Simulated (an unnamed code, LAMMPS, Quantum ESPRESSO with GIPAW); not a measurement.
# Si3La2Al4CaO16: predicting 139La parameters site by site

The model is a lanthanum aluminosilicate glass of 26 atoms, Si3La2Al4CaO16, relaxed by DFT.

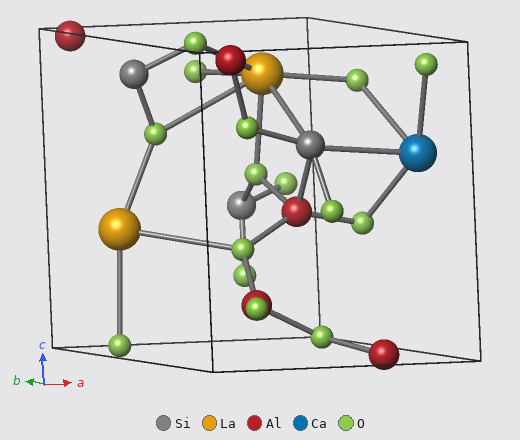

The relaxed model (silicon grey, lanthanum orange, aluminium red, calcium blue, oxygen green). Bonds to atoms that aren't drawn are left out. Some periodic images of atoms are drawn too.

| atom | surroundings | mean bond (Å) |
| --- | --- | --- |
| La4 | La[7] | 2.553 |
| La5 | La[6] | 2.592 |

Q: Estimate the NMR parameters of these atoms (PBE; GIPAW shieldings, PAW field gradients).

σ_iso holds no macroscopic shape term. C_Q is for 139La.

| atom | σ_iso (ppm) | span (ppm) | C_Q (MHz) | η_Q |
| --- | --- | --- | --- | --- |
| La4 | 4151 | 687 | 111.0 | 0.21 |
| La5 | 4075 | 651 | -66.7 | 0.98 |

The shares of structural units belong to this one small cell, cooled at 100 K/ps, and are not those of a real glass. The swapped cations sit on sites inherited from the quenched model, so the network has not adjusted to them beyond a local relaxation. Spin-orbit coupling is missing, which matters for the heavy atoms and their light neighbours. The k mesh (2×2×2, shifted) is coarse and was not converged for this cell.

Simulated data, not a measurement (program: the unnamed code and Quantum ESPRESSO with GIPAW).

Measured cost of this study's runs, whether or not they are used above (PBE, CaLa2Al4Si3O16, 26 atoms, k-mesh 2×2×2), on shared hosts:

| program | run | cutoff | hardware | wall time |
| --- | --- | --- | --- | --- |
| unnamed code | SCF and fields at the nuclei | 420 eV | 4 threads of Arm Neoverse V2 | 9.4 s |

Each time is that of one step. Some steps read the files of earlier runs, which need not all be listed here.

[Hosts, paths, dates, database ids (printed as entryN), source tags and the programs' standing remarks are cut or masked in the printed files.]

[Where a shifted k mesh is named, it is that of the shielding runs; field gradients and relaxations by the unnamed code can have run on the unshifted mesh.]

[This study's Quantum ESPRESSO runs used a patched development version (8.0dev).]
